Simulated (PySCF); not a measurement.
**CdO: a changed input and its effect**

System: CdO.
Method of the first run: RKS PBE0-D4/def2-TZVPP (PySCF 2.14.0).

The geometry comes from this level: PBE0-D4/def2-TZVPP. Text and figures count atoms from 1; the logs count them from 0 in places.

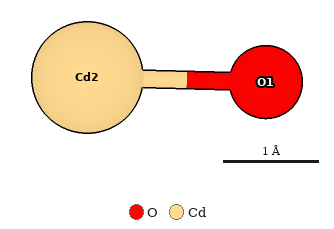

**Figure 1.** The structure (ball-and-stick view, seen at a tilt; atoms are numbered from 1 in the order of the input). Sticks mark near contacts. Bond lengths as drawn: Cd–O 1.89 Å.

## Input, the first run
```python
import json, numpy as np
from pyscf import gto, scf, dft, mp, cc, lib
mol = gto.M(atom="""
O     -0.000000     0.000000    -0.032366
Cd    -0.000000    -0.000000     1.853238
""", basis='def2-TZVPP', ecp={'Cd': 'def2-TZVPP'}, charge=0, spin=0, verbose=3, max_memory=4000)
def mean_field(mol):
    mf = dft.RKS(mol, xc='pbe0')
    mf.grids.level = 4
    mf.disp = "d4"
    mf.conv_tol = 1e-10; mf.chkfile = None; mf.max_cycle = 100
    return mf
last = {}
def solved(mol):
    mf = mean_field(mol); mf.kernel(last.get('dm'))
    if not mf.converged: mf = mf.newton().run(mf.mo_coeff, mf.mo_occ).undo_soscf()
    assert mf.converged
    last['dm'] = mf.make_rdm1()
    return mf
out = {}
def energy(mol, gradient=False):
    mf = out['mf'] = solved(mol)
    e = mf.e_tot
    out.update(e=e, ref=mf.e_tot)
    if not gradient: return e
    return e, mf.nuc_grad_method().kernel()
print('Total energy: %.8f Eh' % energy(mol))
mf = out.pop('mf')
out['dipole'] = mf.dip_moment(unit='Debye').tolist()
h = mf.Hessian().kernel()
for i in range(mol.natm): h[i, i] -= h[i].sum(0)   # sum_rule: a rigid shift costs nothing (the analytic Hessian lacks the grid's response)
d = np.random.default_rng(1).normal(size=(mol.natm, 3)); d *= 0.01 / np.linalg.norm(d); x = mol.atom_coords()   # check against two gradients
dg = (energy(mol.set_geom_(x + d, 'bohr', inplace=False).set(verbose=0), True)[1] - energy(mol.set_geom_(x - d, 'bohr', inplace=False).set(verbose=0), True)[1]) / 2; dg -= dg.mean(0)
off = np.linalg.norm(np.einsum('ijab,jb->ia', h, d) - dg) / np.linalg.norm(dg); print('Hessian against finite differences: %.4f' % off); assert off < 0.04
energy(mol.set(verbose=0)); out.pop('mf')
from pyscf.hessian import thermo
w = thermo.harmonic_analysis(mol, h, imaginary_freq=False)['freq_wavenumber']
print('Vibrations: ' + ' '.join('%.2f' % v for v in w) + ' cm-1, zero-point energy %.6f eV' % (w[w > 0].sum() / 2 / 8065.544))
out['hessian'] = h.transpose(0, 2, 1, 3).reshape(3 * mol.natm, -1).tolist()
out['x'] = mol.atom_coords(unit='angstrom').tolist()
json.dump(out, open('result.json', 'w'))
```

Launched with:
```bash
OMP_NUM_THREADS=2 python input.py
```

Hardware: 2 threads of Intel Xeon @ 2.50GHz (Skylake/Cascade Lake), 189 GiB of memory available, shared host.

## Output (the first run)
```
converged SCF energy = -242.813018592529
Total energy: -242.81301859 Eh
Dipole moment(X, Y, Z, Debye): -0.00000,  0.00000,  5.95960
WARN: DFTD4 does not support analytical Hessian, using finite difference.
Hessian against finite differences: 0.0065
Vibrations: 638.54 cm-1, zero-point energy 0.039584 eV
```

The input of the second run differs as follows (lines with − go, lines with + come):
```diff
-O     -0.000000     0.000000    -0.032366
-Cd    -0.000000    -0.000000     1.853238
+O     -0.000000    -0.000000    -0.036230
+Cd    -0.000000    -0.000000     1.856395
-    mf = dft.RKS(mol, xc='pbe0')
+    mf = dft.RKS(mol, xc='pbe')
```

Predict how the results change.

The total energies belong to different methods, so their difference says nothing on which is more stable or more accurate. The functional changes from PBE0 to PBE.

## Output (the second run)
```
converged SCF energy = -242.845430689027
Total energy: -242.84543069 Eh
Dipole moment(X, Y, Z, Debye):  0.00000, -0.00000,  5.44168
WARN: DFTD4 does not support analytical Hessian, using finite difference.
Hessian against finite differences: 0.0035
Vibrations: 633.20 cm-1, zero-point energy 0.039254 eV
```

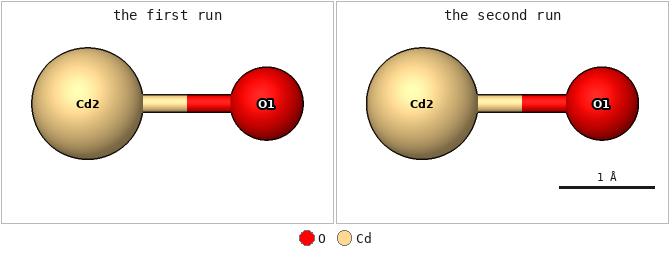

**Figure 2.** The two input geometries at one scale (ball-and-stick view, seen on its broad side). No atom moves by more than 0.005 Å after the best rigid fit. Among the contacts that change: O1–Cd2 1.886 → 1.893 Å.

## The two runs side by side

```csv
quantity,the first run,the second run
outcome,converged,converged
total energy (hartree),−242.813019,−242.845431
wall time (shared host),1.9 min,2.1 min
```
